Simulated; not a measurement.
# Single-point calculation, with input and output: Ir$_{3}$O$_{2}$

The run: single-point calculation of Ir$_{3}$O$_{2}$ (5 atoms in the cell). Method and program: DFT PBE, scalar-relativistic, plane waves, PAW, spin-polarised.

The structure was built on a prototype by a generator; it need not be a known phase. It belongs to a series of runs on one base structure; here: anti-A-type sesquioxide type (P-3m1, No. 164). Figures and captions count atoms from 1; the log counts them from 0 in places.

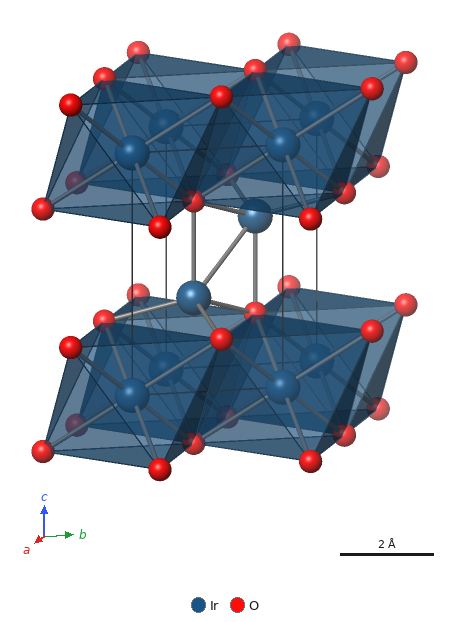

The input geometry (polyhedral view of the cell of the calculation, seen slightly off an axis; polyhedra are completed across the faces of the cell).

### The input
```yaml
crystal:
  lattice:
    - [3.4244365392, 0.0, 0.0]
    - [-1.7122182696, 2.9656490366, 0.0]
    - [0.0, 0.0, 5.3278670014]
  atoms:
    - { symbol: Ir, position: [0.0, 0.0, 0.0], spin: 1.0 }
    - { symbol: Ir, position: [0.3333333333, 0.6666666667, 0.645], spin: 1.0 }
    - { symbol: Ir, position: [0.6666666667, 0.3333333333, 0.355], spin: 1.0 }
    - { symbol: O, position: [0.3333333333, 0.6666666667, 0.245] }
    - { symbol: O, position: [0.6666666667, 0.3333333333, 0.755] }
basis:
  ecutwfc: 420
kpoints:
  mp_grid: { grid: [6, 6, 4] }
hamiltonian:
  xc: pbe
scf:
  occupations: { method: gaussian, width: 0.1 }
  lower_state_search: "off"
output:
  forces: true
  stress: true
  eigenvalues: true
  populations: true
magnetization:
  spin_polarized: true
```

Machine: 1 thread of AMD EPYC (Zen 3), 192 GiB of memory available, shared host.

Launched with:
```bash
dft run input.yaml --threads 1 --pin off --max-ram 2560MiB --backend cpu --events-out ev --progress --plain --runs-dir out
```

### The program's output
```
Engine: dft, x86_64-unknown-linux-gnu
Pseudopotentials: kind: paw
Pseudopotential: Ir, paw, valence charge 17, recommended cutoff 420 eV (normal), Ir.paw
Pseudopotential: O, paw, valence charge 6, recommended cutoff 420 eV (normal), O.paw
Functional definition: PBE
  parameter kappa = 0.804
  parameter beta = 0.06672455060314922
  exchange = pbe_x(kappa = kappa, mu = beta*pi^2/3)
  correlation = pbe_c(beta = beta)
Crystal: 5 atoms, lattice volume = 54.108 Å³
Basis set: ecut = 420 eV, 1085 PW (Γ), exchange–correlation on 48×48×72 points (8 copies of the dense FFT grid, shifted against one another)
Bands: 40, of which v1, the nominal top of the filled ones, is band 32 counted from 1 (31 counted from 0)
Symmetry: 12 space group operations
Space group: P-3m1 (ITA 164), of the structure as read, at distance tolerance 3.8e-5 Å
Magnetic group: BNS 164.85 (UNI 1315), of the structure as read, at distance tolerance 3.8e-5 Å
k-points: 24 of 144
Non-local potential: Ir, projectors of the file, l = 0: 3, l = 1: 2, l = 2: 2, l = 3: 1
Non-local potential: O, projectors of the file, l = 0: 2, l = 1: 2, l = 2: 1
PAW form: soft (Blöchl's): semilocal exchange-correlation on the pseudo side does not see the compensation charge
PAW one-centre angular grid: Ir, 590 points (default); XC on 64 Gauss nodes
PAW one-centre angular grid: O, 110 points (default); XC on 64 Gauss nodes
Initial density: superposition of atomic densities (chi_scale 0.1, normalization cell, long waves kept (reshape's long-wave potential 0.04 eV rms))
Starting moments: Σ|m| = 3 μB on 3 of 5 sites
Initial wavefunctions: pseudopotential atomic-orbital guess
Functional: x = pbe(κ = 0.804, μ = 0.2195149727645171), c = pbe(β = 0.06672455060314922)
SCF iter   1: F=—  HF=-36929.978192 eV  |F-HF|=—  |Δ(HF+E_count)|=         —  Δρ=1.07e-1 (↑7.16e-2 ↓1.07e-1)  dr2=1.68e1  dr2_m=8.41e-1  M=0.977 μB ∫|m|=0.977 μB  β_m=0.30  ethr=3.10e-3  ⟨swp⟩=5.7  Hψ=6808  notcnv=0  defer=4
preconditioner: auto → Kerker (q_TF=auto, 2.798 Å⁻¹)  [metal: Δε(μ)=0.033 eV  Ē_g=10.353 eV  σ=0.100 eV  W_gap=0.19  n_scr=22 (ndim 8)  ℏωp=31.5 eV  f_vac=0.000  D(μ)=3.38/eV (n_scr^D=34)]
spin=Collinear: Kerker preconditioning applied to the charge; magnetization (m = ρ↑ − ρ↓) channel mixes plain (no charge-response kernel on spin).
SCF iter   2: F=—  HF=-36927.492970 eV  |F-HF|=—  |Δ(HF+E_count)|=    2.49e0  Δρ=4.38e-2 (↑2.79e-2 ↓4.38e-2)  dr2=1.08e0  dr2_m=4.67e-1  M=0.828 μB ∫|m|=0.828 μB  β_m=0.30  ethr=3.10e-3  ⟨swp⟩=2.9  Hψ=3664  notcnv=0  defer=122
SCF iter   3: F=—  HF=-36927.424563 eV  |F-HF|=—  |Δ(HF+E_count)|=   6.84e-2  Δρ=2.83e-2 (↑2.49e-2 ↓2.83e-2)  dr2=2.19e-1  dr2_m=2.82e-1  M=0.669 μB ∫|m|=0.670 μB  β_m=0.30  ethr=1.71e-3  ⟨swp⟩=2.1  Hψ=2573  notcnv=0  defer=117
SCF iter   4: F=—  HF=-36927.450719 eV  |F-HF|=—  |Δ(HF+E_count)|=   2.62e-2  Δρ=1.98e-2 (↑1.98e-2 ↓1.87e-2)  dr2=3.00e-2  dr2_m=1.75e-1  M=0.533 μB ∫|m|=0.534 μB  β_m=0.30  ethr=3.48e-4  ⟨swp⟩=2.4  Hψ=2758  notcnv=0  defer=117
SCF iter   5: F=—  HF=-36927.472691 eV  |F-HF|=—  |Δ(HF+E_count)|=   2.20e-2  Δρ=1.55e-2 (↑1.55e-2 ↓1.38e-2)  dr2=9.00e-3  dr2_m=1.05e-1  M=0.443 μB ∫|m|=0.445 μB  β_m=0.30  ethr=4.77e-5  ⟨swp⟩=2.3  Hψ=2671  notcnv=0  defer=117
SCF iter   6: F=—  HF=-36927.487932 eV  |F-HF|=—  |Δ(HF+E_count)|=   1.52e-2  Δρ=1.19e-2 (↑1.19e-2 ↓1.12e-2)  dr2=3.49e-3  dr2_m=6.51e-2  M=0.361 μB ∫|m|=0.363 μB  β_m=0.30  ethr=1.43e-5  ⟨swp⟩=2.2  Hψ=2654  notcnv=0  defer=117
SCF iter   7: F=—  HF=-36927.498092 eV  |F-HF|=—  |Δ(HF+E_count)|=   1.02e-2  Δρ=9.04e-3 (↑8.83e-3 ↓9.04e-3)  dr2=3.46e-4  dr2_m=3.95e-2  M=0.304 μB ∫|m|=0.306 μB  β_m=0.30  ethr=5.54e-6  ⟨swp⟩=2.3  Hψ=2974  notcnv=0  defer=117
Mixer restart at iter 7: flushing history
spin-set hold released at iteration 7 (site moments contracting): the magnetisation degrees of freedom join the quasi-Newton model from the next iteration; the mixer history was flushed
SCF iter   8: F=—  HF=-36927.504520 eV  |F-HF|=—  |Δ(HF+E_count)|=   6.43e-3  Δρ=7.11e-3 (↑6.99e-3 ↓7.11e-3)  dr2=2.47e-4  dr2_m=2.46e-2  M=0.254 μB ∫|m|=0.257 μB  β_m=0.59  ethr=5.49e-7  ⟨swp⟩=2.0  Hψ=2461  notcnv=0  defer=117
SCF iter   9: F=—  HF=-36927.516303 eV  |F-HF|=—  |Δ(HF+E_count)|=   1.18e-2  Δρ=1.25e-3 (↑1.25e-3 ↓1.21e-3)  dr2=5.81e-4  dr2_m=7.02e-4  M=0.066 μB ∫|m|=0.068 μB  β_m=0.82  ethr=3.91e-7  ⟨swp⟩=2.9  Hψ=3630  notcnv=0  defer=117
SCF iter  10: F=—  HF=-36927.516848 eV  |F-HF|=—  |Δ(HF+E_count)|=   5.45e-4  Δρ=5.84e-4 (↑5.78e-4 ↓5.84e-4)  dr2=5.61e-4  dr2_m=1.08e-4  M=0.026 μB ∫|m|=0.028 μB  β_m=0.88  ethr=3.91e-7  ⟨swp⟩=2.0  Hψ=2908  notcnv=0  defer=117
SCF iter  11: F=—  HF=-36927.516901 eV  |F-HF|=—  |Δ(HF+E_count)|=   5.35e-5  Δρ=2.47e-4 (↑1.97e-4 ↓2.47e-4)  dr2=5.19e-5  dr2_m=1.97e-5  M=0.010 μB ∫|m|=0.011 μB  β_m=0.94  ethr=3.91e-7  ⟨swp⟩=2.2  Hψ=2448  notcnv=0  defer=117
SCF iter  12: F=—  HF=-36927.516920 eV  |F-HF|=—  |Δ(HF+E_count)|=   1.87e-5  Δρ=1.34e-4 (↑1.34e-4 ↓6.05e-5)  dr2=1.66e-5  dr2_m=1.17e-6  M=0.002 μB ∫|m|=0.002 μB  β_m=0.81  ethr=8.23e-8  ⟨swp⟩=2.0  Hψ=2535  notcnv=0  defer=117
SCF iter  13: F=—  HF=-36927.516918 eV  |F-HF|=—  |Δ(HF+E_count)|=   2.25e-6  Δρ=4.36e-5 (↑1.98e-5 ↓4.36e-5)  dr2=4.38e-7  dr2_m=4.47e-7  M=-0.000 μB ∫|m|=0.001 μB  β_m=0.91  ethr=2.64e-8  ⟨swp⟩=2.1  Hψ=2584  notcnv=0  defer=117
iter 14 did not close the SCF: its close was put off for a magnetic moment that had not settled (scf_convergence_deferred on its scf_iter line)
SCF iter  14: F=-36927.516918 eV  HF=-36927.516918 eV  |F-HF|=1.16e-10  |Δ(HF+E_count)|=   2.60e-7  Δρ=9.46e-6 (↑5.60e-6 ↓9.46e-6)  dr2=1.54e-8  dr2_m=2.59e-8  M=-0.000 μB ∫|m|=0.000 μB  β_m=0.95  ethr=1.59e-10  ⟨swp⟩=7.5  Hψ=8006  notcnv=0
iter 15 did not close the SCF: its close was put off for a magnetic moment that had not settled (scf_convergence_deferred on its scf_iter line)
SCF iter  15: F=-36927.516918 eV  HF=-36927.516918 eV  |F-HF|=8.73e-11  |Δ(HF+E_count)|=   1.94e-8  Δρ=1.89e-6 (↑1.27e-6 ↓1.89e-6)  dr2=8.62e-10  dr2_m=1.18e-9  M=0.000 μB ∫|m|=0.000 μB  β_m=0.98  ethr=2.44e-11  ⟨swp⟩=2.0  Hψ=5457  notcnv=0
SCF iter  16: F=-36927.516918 eV  HF=-36927.516918 eV  |F-HF|=1.46e-11  |Δ(HF+E_count)|=   1.11e-9  Δρ=3.12e-7 (↑3.00e-7 ↓3.12e-7)  dr2=9.34e-12  dr2_m=4.40e-11  M=0.000 μB ∫|m|=0.000 μB  ethr=1.37e-12  ⟨swp⟩=1.0  Hψ=4997  notcnv=0
WARN: the starting moments were not kept: the SCF closed with an absolute magnetisation of 1.6e-5 μB, where they sum to 3 μB in size (3 sites). That is at most 0.1 of that sum. Measured as dr2_m measures the in/out step, that magnetisation stands 4.3e-11 eV from none, at or under the dr2_threshold of 1.0e-7 eV: it is no larger than a step whose dr2_m would equal this threshold. The system may hold no moment; this SCF shows only that its start led to no more than that. To try another start: raise the starting moments (crystal.atoms[].spin, magnetization.per_species, magnetization.initial_magnetization, or on a non-collinear deck that types none of these the spinor_matrix: blocks that start its atoms; where the total moment is fixed, keep their sum and leave initial_magnetization as it is; typed ones take the place of any that the run laid by itself, positive ones on a crystal's lanthanoids without a Hubbard term where scf.initial_density.shell_occupations: [] is typed) or, if the notice of its spin-set hold's release reads "site moments contracting" or "site moments show no strong build", lengthen the hold (scf.mixing.spin_hold: { on: { confirm: 4 } }). Each may lead to a state that holds a moment. A second SCF, from the converged charge density, with the starting moments and any scf.initial_density.shell_occupations laid on it anew, would have followed, and was not run: the deck does not ask for one (magnetization.retry_lost_moments is false, the default). To let it run, set magnetization.retry_lost_moments: true and run the deck again, where that key's refused combinations let it; where memory then withholds it, that run's warning says so.
SCF 1 converged in 16 iterations: F = -36927.516918 eV  dr2 = 9.34e-12
  greatest PAW one-centre occupation: 1.000 electrons in one spin orbital (limit 2), on the Ir atom at site 0 (counted from 0), in its partial waves of l = 1
```

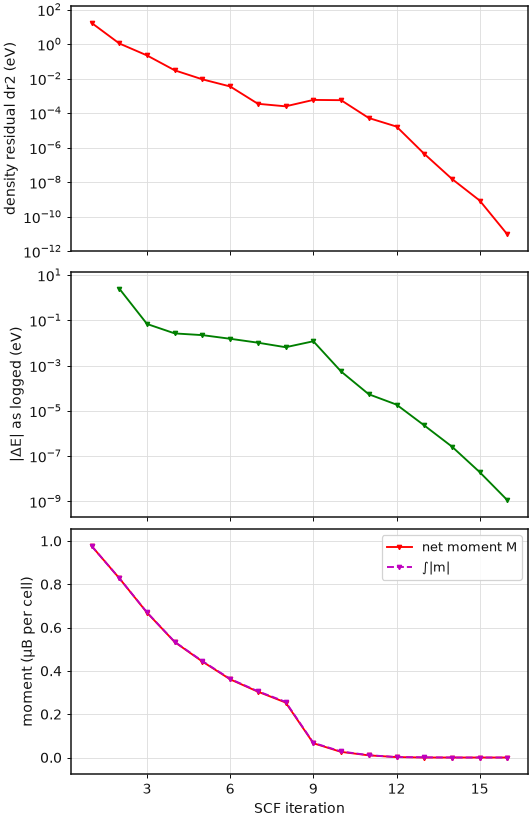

Convergence of the self-consistent field: density residual dr2, size of the energy change and magnetic moment against the SCF iteration. The residual comes down, with one marked jump up, by a factor of about 2.5, at step 9. The net moment goes from 1.0 to 0.0 μB per cell, and ∫|m| falls to zero.

```
SCF converged after 16 iterations
Magnetization: 0.0000 μB (31.5000 up, 31.5000 down)
Absolute magnetization: 0.0000 μB (∫|ρ↑−ρ↓|, with the PAW one-centre terms)
Spin contamination: 0.0000 ħ² per cell (⟨S²⟩ above its minimum at these occupations)
Per-site moments (μB) at R_I (Å): [(-5.80891377832947e-6, 0.9772682644030817), (2.955149917859992e-6, 0.8506300604099465), (2.9551499178638847e-6, 0.8506300604099467), (-2.2604444823602226e-7, 0.8506300604099467), (-2.260444482175173e-7, 0.8506300604099465)]
Free energy (F): -36927.516918 eV
Harris-Foulkes:  -36927.516918 eV  (|F-HF|=1.46e-11)
Internal energy: -36927.493783 eV  (E = F + TS)
E sigma→0 (E₀):  -36927.505351 eV
Entropy (-TS):   -0.023135 eV (-4.627 meV/atom)
Fermi energy:    23.152454 eV
--- Per-component energies (eV) ---
  E_band       = -241.262830
  E_kinetic    = 2247.071503
  E_local      = -3973.945460  (includes V_loc(G=0)·N_el)
  E_nonlocal   = 322.517232
  E_hartree    = 1513.776051
  E_xc         = -955.087984
  E_vxc        = -1093.679626  (∫ρ·V_xc dr)
  E_paw        = -27989.029448  (= ΣΔE_a)
  E_vpaw       = -770.783237  (= ΣTr[D̂ρ^β])
  E_aug_tail   = 0.004667  (compensation charges beyond the density's cutoff)
  E_ewald      = -8092.800345
  E_smearing   = -0.023135  (= −TS)
  E_closure    = 0.000000  (closes the sum)
  Σ components = -36927.516918   (vs F -36927.516918, Δ=0.00e0)
--- Forces (eV/Å), atoms counted from 1 ---
  atom   1  Ir    -0.00000000     0.00000000     0.00000000
  atom   2  Ir     0.00000000     0.00000000     2.03389891
  atom   3  Ir    -0.00000000    -0.00000000    -2.03389891
  atom   4  O     -0.00000000     0.00000000    -2.65135347
  atom   5  O      0.00000000    -0.00000000     2.65135347
  max |Σ_I F_I| component: 1.33e-15 eV/Å
--- Stress (GPa, compression-positive) ---
       69.741314       0.000000       0.000000
        0.000000      69.741314      -0.000000
        0.000000       0.000000      54.789476
  P = ⅓ Tr σ = 64.7574 GPa (647.574 kbar)
--- Band table (eV; the first three rows and the last of 48) ---
  k-point 0 ↑: bands = ["-69.8600", "-69.7620", "-68.6608", "-27.0639", "-26.9480", "-26.9480", "-26.6746", "-26.6182", "-26.6182", "-25.6411", "-25.6411", "-25.5792", "0.8132", "1.4752", "13.7695", "13.8787", "13.8787", "14.0124", "14.0124", "14.9501", "17.0656", "17.0656", "18.5141", "19.6754", "21.8308", "21.8308", "22.1704", "22.1704", "22.2182", "22.2182", "22.7261", "22.9236", "22.9544", "22.9544", "24.4751", "25.2776", "25.2776", "27.7287", "36.3456", "36.3456"]
  k-point 1 ↑: bands = ["-69.8598", "-69.7622", "-68.6607", "-27.0729", "-26.9498", "-26.9498", "-26.6595", "-26.6153", "-26.6153", "-25.6421", "-25.6421", "-25.5858", "0.9236", "1.3937", "13.1234", "13.5239", "13.5239", "14.4013", "14.4013", "15.1681", "17.4528", "17.4528", "19.3288", "20.0655", "20.1854", "20.1854", "21.4572", "21.4572", "21.6670", "23.4936", "23.5630", "23.5630", "23.9964", "24.0123", "24.0123", "25.1733", "25.1733", "28.6379", "34.5771", "34.5771"]
  k-point 2 ↑: bands = ["-69.8596", "-69.7624", "-68.6607", "-27.0814", "-26.9516", "-26.9516", "-26.6449", "-26.6125", "-26.6125", "-25.6430", "-25.6430", "-25.5926", "1.1637", "1.1825", "12.6855", "13.3598", "13.3598", "14.6065", "14.6065", "15.2115", "18.1435", "18.1435", "19.0701", "19.0701", "20.2035", "20.4112", "20.9919", "20.9919", "22.0508", "22.1022", "23.9832", "23.9947", "23.9947", "25.0058", "25.0058", "25.0371", "25.0371", "29.8878", "33.3483", "33.3483"]
  k-point 23 ↓: bands = ["-69.8091", "-69.8091", "-68.6597", "-27.1269", "-27.1269", "-27.0728", "-26.5765", "-26.5612", "-26.5612", "-25.6669", "-25.6669", "-25.5868", "1.6051", "1.6051", "13.7211", "13.7211", "13.9429", "14.8701", "14.8701", "15.5463", "17.3677", "17.9888", "18.7189", "18.7189", "19.4163", "21.6437", "21.6437", "22.0163", "22.0163", "22.4783", "22.6795", "22.6795", "23.8040", "23.8040", "24.6471", "28.4663", "29.3516", "29.3516", "30.1616", "30.2042"]
--- Löwdin populations: 5 sites ---
  site symbol       q [e]    m [muB]
     0     Ir     16.5820    -0.0000
     1     Ir     16.3465     0.0000
     2     Ir     16.3465     0.0000
     3      O      6.6346    -0.0000
     4      O      6.6346    -0.0000
  spilling = 0.007235 (of n_electrons = 63.000000)
```

### File populations.tsv
```
# site	symbol	l	j	q_up	q_dn
# orbitals = lowdin
# n_electrons = 63.000000
# spilling = 0.007235
0	Ir	0_5S	-	0.996285	0.996285
0	Ir	0_6S	-	0.356507	0.356508
0	Ir	1_5P	-	2.997227	2.997227
0	Ir	2_5D	-	3.940953	3.940960
1	Ir	0_5S	-	0.993811	0.993811
1	Ir	0_6S	-	0.352545	0.352545
1	Ir	1_5P	-	2.996378	2.996378
1	Ir	2_5D	-	3.830536	3.830533
2	Ir	0_5S	-	0.993811	0.993811
2	Ir	0_6S	-	0.352545	0.352545
2	Ir	1_5P	-	2.996378	2.996378
2	Ir	2_5D	-	3.830536	3.830533
3	O	0_2S	-	0.959116	0.959116
3	O	1_2P	-	2.358174	2.358174
4	O	0_2S	-	0.959116	0.959116
4	O	1_2P	-	2.358174	2.358174
```

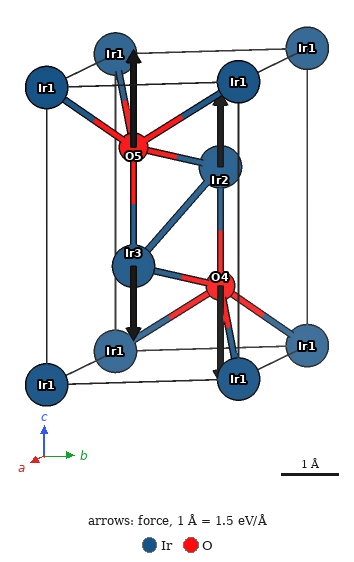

Forces on the atoms as black arrows (ball-and-stick view of the cell of the calculation, seen slightly off an axis; atoms are numbered from 1 in the order of the input). The largest act on O4, O5 (2.65 eV/Å); Ir2, Ir3 (2.03 eV/Å). The geometry is not a stationary point of this energy.

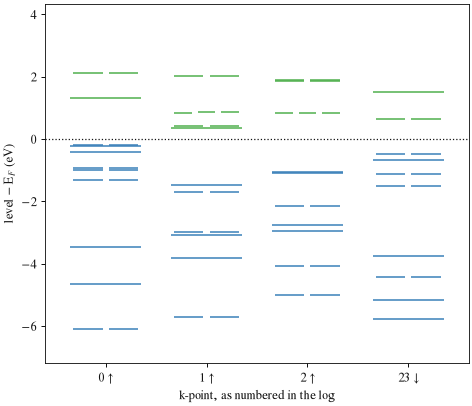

Kohn–Sham levels near the Fermi level (dotted) at the few k-points that the log prints; levels within 0.02 eV of each other stand side by side. The system is metallic on the full mesh.

### Summary

| quantity | value |
| --- | --- |
| outcome | converged |
| space group (tolerance 0.01 Å) | P-3m1 (164) |
| electrons treated | 63 |
| free energy | −36927.5169 eV |
| Fermi energy | 23.152 eV |
| gap on the k-point mesh | none (metallic) |
| net moment of the cell | 0.00 μB |
| integrated absolute moment | 0.00 μB |
| pressure | 64.76 GPa |
| largest force (length of the vector) | 2.651 eV/Å |
| wall time | 18 s |
| peak memory | 0.41 GiB |

### Notes

Warnings of the run: some starting moments were not kept. Spin–orbit coupling is left out, which matters for Ir. The cell is under a pressure of 65 GPa at this level, so it is not at its equilibrium volume.
